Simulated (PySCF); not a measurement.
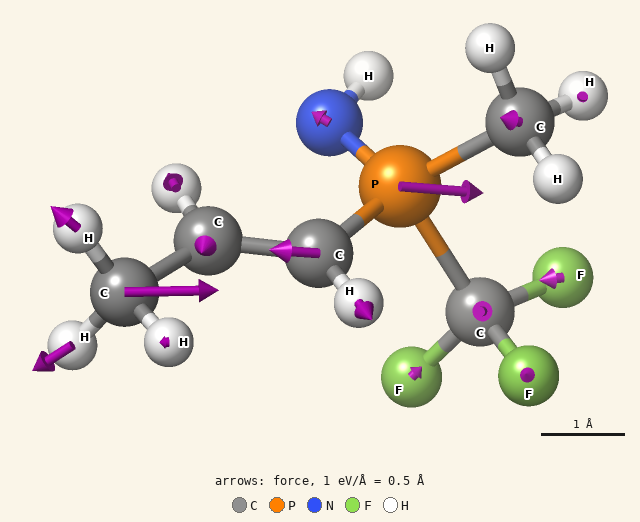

Starting geometry of C5H9F3NP with the computed forces as purple arrows. Style: ball-and-stick. Shown at a tilt.

The start comes from GFN2-xTB. Its atoms were then displaced at random by about 0.01 Å.

Computed with PBE0-D3(BJ)/def2-SVP geometry optimisation, gas phase (PySCF). 

> Is this structure relaxed? If not, where do the atoms go?

It isn't relaxed: the largest force vector, on a C atom, is 2.28 eV/Å. The final displacements have little in common with the starting forces (cosine between the two patterns 0.27). The energy falls by 16.0 kJ/mol in 5 geometry steps. An H atom moves most after the best rigid fit: 0.11 Å. By element the largest moves are H 0.11 Å, F 0.11 Å, P 0.08 Å, C 0.07 Å, N 0.01 Å. Some distances before and after: C–P 1.737 → 1.788 Å, C–H 1.068 → 1.103 Å, C–P 1.928 → 1.900 Å, C–P 1.846 → 1.823 Å. Bond angles that change, for instance: H–C–H 111.7° → 106.1°, C–C–H 108.9° → 112.5°, P–C–F 114.8° → 111.9°.

Timing: the PBE0-D3(BJ)/def2-SVP geometry optimisation behind this (19 atoms in its input) took 1.9 min of wall time on one thread of Arm Neoverse V2, with a peak memory of 0.86 GiB. The host was shared with other jobs, which can slow a run.
